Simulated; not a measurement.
## Electronic structure of H₄OSi···PH₃ in real space

Input

```
crystal:
  periodic: [false, false, false]
  atoms:
    - { symbol: Si, position_ang: [-0.136093, -0.026149, 0.026566] }
    - { symbol: H, position_ang: [0.050266, 0.083231, 1.476832] }
    - { symbol: H, position_ang: [1.17067, -0.06826, -0.645904] }
    - { symbol: H, position_ang: [-0.883833, 1.175277, -0.43272] }
    - { symbol: O, position_ang: [-0.999211, -1.37319, -0.401844] }
    - { symbol: H, position_ang: [-1.95116, -1.344788, -0.371826] }
    - { symbol: P, position_ang: [1.751811, -2.517212, 1.372679] }
    - { symbol: H, position_ang: [0.652164, -2.748683, 0.520424] }
    - { symbol: H, position_ang: [2.54127, -1.894102, 0.379045] }
    - { symbol: H, position_ang: [1.235117, -1.303624, 1.889149] }
basis:
  gaussian: { orbitals: def2-SVP }
hamiltonian:
  xc: { name: BHLYP }
  dispersion: d4
relax:
  f_tol: 0.03
  max_steps: 50
output:
  orbitals: {}
```

Run with:

```sh
dft run input.yaml --threads 2 --pin off --max-ram 3072MiB --backend cpu --events-out ev --progress --plain --runs-dir out
```

The fields are those of the run's last geometry, not of the input's.

Theory: RKS BHLYP-D4/def2-SVP.

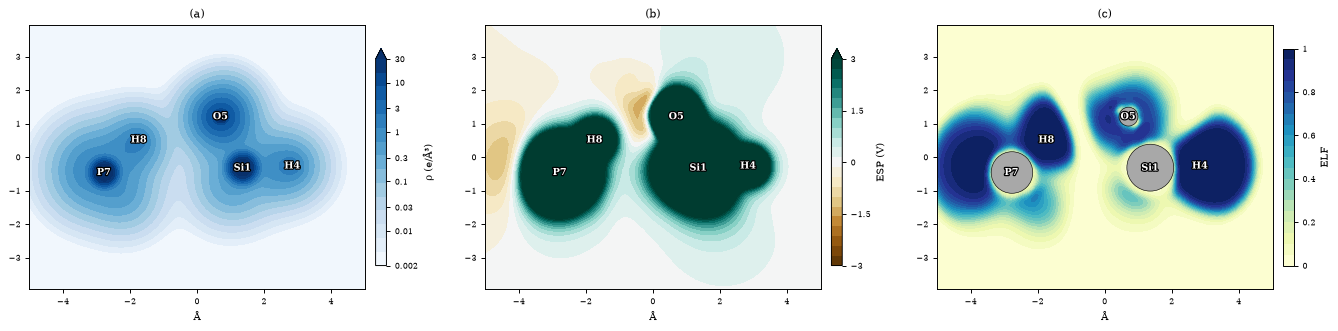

Figure 1. (a) electron density; (b) molecular electrostatic potential; (c) electron localisation function on the plane of atoms H4, Si1 and O5. Grey discs cover the atomic cores in the ELF map.

### What do the fields say about this system?

Atoms in the plane: Si, H, O and P.
O5···H8 (2.55 Å): the density falls to about 0.06 e/Å³ on the way; the ELF dips to about 0.05 between them; a non-bonded, intermolecular contact.
Si–O (1.66 Å): the density is about 1.1 e/Å³ at the midpoint; the ELF peaks at about 0.90 between the atoms; a polar covalent bond.
P–H (1.42 Å): ρ at the midpoint is about 1.1 e/Å³; the ELF climbs to about 1 towards the hydrogen, as it does in any bond to H.
Si–H (1.48 Å): ρ is about 0.78 e/Å³ halfway; the ELF climbs to about 1 towards the hydrogen.
The ELF also peaks beside P7 and O5, away from the bonds: lone-pair regions.
Outside the dense part of the complex the potential is most negative (−1.5 V) near O5.

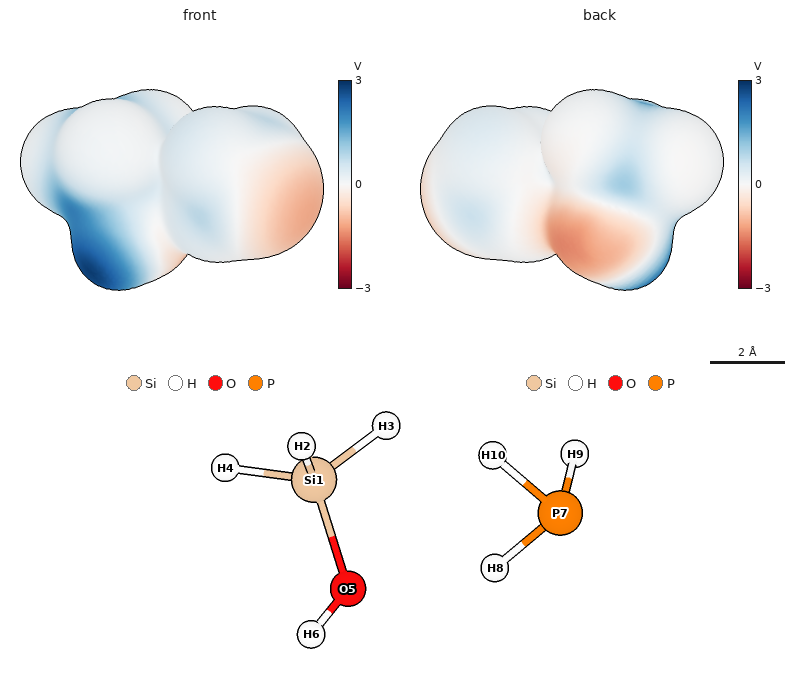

Figure 2. The electrostatic potential painted on the density surface at 0.002 e/bohr³, seen from the front and from behind; the colour scale runs from red (negative) to blue (positive). The bare structure is drawn below in the same view.

### Which sites attract a positive test charge, and which a negative one?

A positive charge is drawn to the negative regions and a negative charge to the positive ones. The most negative region (about −1.4 V, or −32 kcal/mol for a unit charge) lies over O5, the most positive (about +2.7 V, or +62 kcal/mol for a unit charge) over H6. O5 is a likely acceptor of a hydrogen bond.

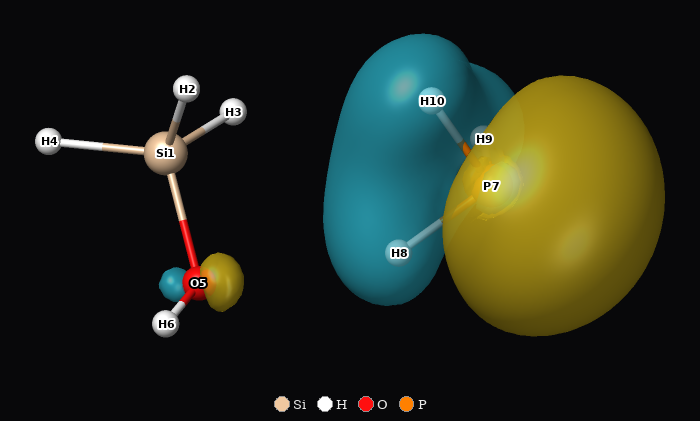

Figure 3. The HOMO at ±0.08 Å⁻³ᐟ² (yellow and cyan are the two phases), seen at a tilt.

### What is the character of this orbital?

Its weight (Hirshfeld) is mainly on P7 (about 80 %); largely a lone pair of P7. Its energy is −8.56 eV.

The BHLYP-D4/def2-SVP relaxation behind this (10 atoms in its input) took 16 s of wall time on 2 threads of Arm Neoverse V1, with a peak memory of 0.16 GiB. The host was shared with other jobs. The program was a development build.
